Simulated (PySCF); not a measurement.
# C2H6OSSi (SMILES CC(=O)S[SiH3]): what the fields show

Input file:

```
{"job": {"kind": "nmr", "xc": "PBE0", "basis": "pcSseg-1"}, "charge": 0, "multiplicity": 1}
C     -2.012355     0.357066     0.530638
C     -0.583520     0.175289     0.139861
O     -0.076685     0.605407    -0.878234
S      0.423925    -0.720444     1.230246
Si     2.095378    -0.403476    -0.168463
H     -2.062544     0.871685     1.488287
H     -2.540141     0.930004    -0.228084
H     -2.480040    -0.617754     0.654718
H      3.149478    -1.108911     0.559492
H      2.345786     1.024657    -0.184400
H      1.746142    -1.110854    -1.385094
```

Run with:

```sh
OMP_NUM_THREADS=1 python probes_run.py task.json out
```

Geometry: GFN2-xTB.

All numbers below come from PBE0/pcSseg-1, SCF density, gas phase, non-relativistic (PySCF).

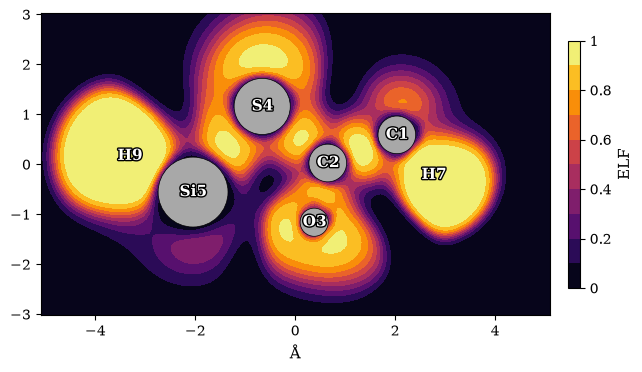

Figure 1. Electron localisation function on the plane of atoms C1, C2 and S4. Grey discs cover the atomic cores.

**What do the fields say about this system?**

Atoms in the plane: C, O, S, Si and H. C–O (1.22 Å): the ELF peaks at about 0.85 between the atoms: a short, multiple covalent bond. C–C (1.49 Å): the ELF peaks at about 0.95 between the atoms (a covalent bond). C–S (1.73 Å): the ELF peaks at about 0.90 between the atoms: localised, covalent bonding. Si–S (2.20 Å): the ELF peaks at about 0.95 between the atoms: localised, covalent bonding. C–H (1.09 Å): the ELF climbs to about 1 towards the hydrogen, as it does in any bond to H; an ordinary covalent bond to hydrogen. The ELF also peaks beside O3 and S4, away from the bonds: lone-pair regions.

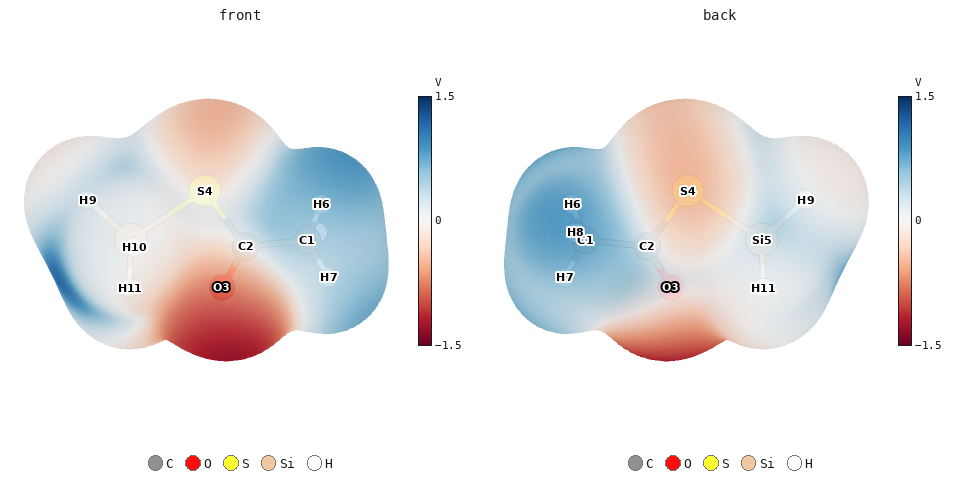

Figure 2. The molecular electrostatic potential painted on the density surface at 0.001 e/bohr³, seen from the front and from behind; red is negative and blue positive.

**Where is the surface potential most negative and most positive?**

The most negative region (about −1.3 V, or −30 kcal/mol for a unit charge) lies over O3, the most positive (about +1.1 V, or +25 kcal/mol for a unit charge) over Si5. O3 is a likely acceptor of a hydrogen bond.

**What dipole moment does the calculation give?**

Its dipole moment is 1.11 D.

Time and hardware: the PBE0/pcSseg-1 NMR shielding run behind this (11 atoms in its input) took 11 s on one thread of Intel Xeon 6975P-C, with a peak memory of 0.58 GiB. The host was shared with other jobs, which can slow a run.
